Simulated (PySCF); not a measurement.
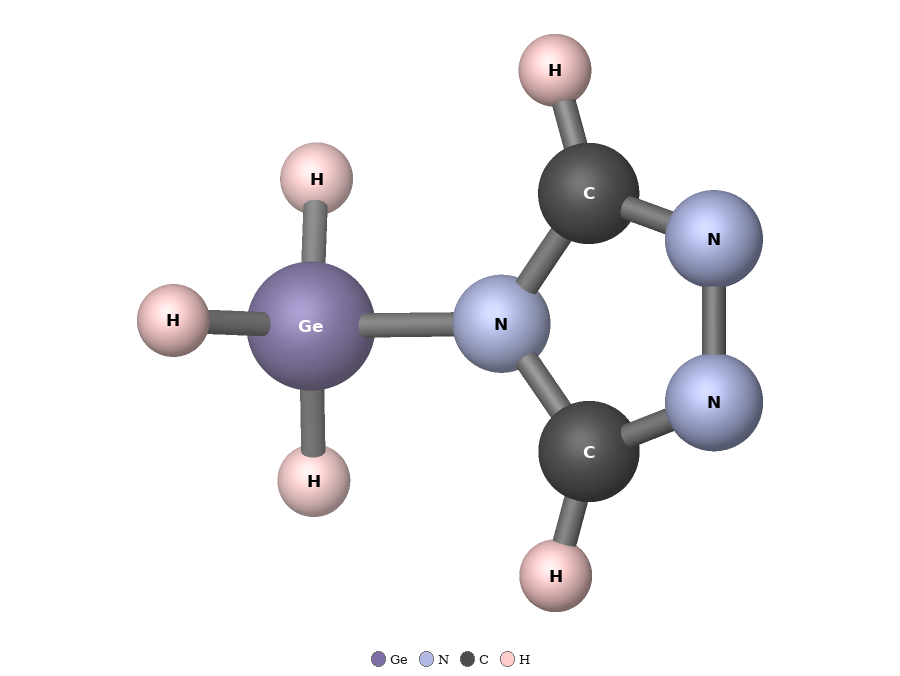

The geometry was computed by an optimisation with GFN2-xTB. No frequency run is at hand to confirm it as a minimum. Method: PBE0/def2-SVPD, gas phase (PySCF 2.14.0). Excitations: vertical, linear response.

**Estimate the HOMO energy (Kohn–Sham orbital).**

−7.21 eV.

**What is the dipole moment?**

6.31 D.

**What is the brightest of the 8 lowest singlets?**

6.96 eV.

**Give the mean static polarisability at this level.**

68.6 bohr³.

The geometry is semi-empirical. Around Ge such bond lengths and angles can be off by a tenth of an ångström or more and by several degrees, and values that hang on the shape move with them.

Timing: the TDDFT PBE0/def2-SVPD run behind this (11 atoms in its input) took 35 s of wall time on one thread (processor not recorded).
